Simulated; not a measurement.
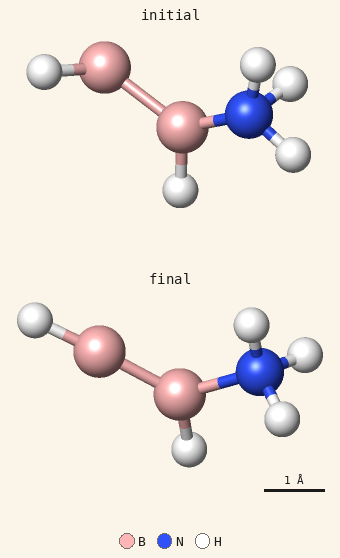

The structure of B2NH5 before (top) and after (bottom) a relaxation, at one scale.

A ball-and-stick model, seen at a tilt.

These are results of RKS PBE-D4/def2-SVP, not measurements. (force threshold 0.03 eV/Å; at most 250 steps)

Q: Summarise the run.

A: After 7 geometry steps the energy has fallen by 2.316 eV. The largest force component goes from 4.8 to 0.02 eV/Å. A B atom moves most after the best rigid fit: 0.55 Å. Largest moves by element: B 0.55 Å, H 0.38 Å, N 0.24 Å. Among the contacts that change: B–N 1.391 → 1.588 Å, B–B 1.664 → 1.539 Å, H–N 1.006 → 1.030 Å, B–H 1.210 → 1.222 Å. Among the angles between lasting bonds that change: B–B–H 122.2° → 176.9°, H–N–H 77.0° → 106.9°, H–N–H 83.7° → 106.1°. Cost: 7 s on 2 threads of Arm Neoverse V1 (shared host).
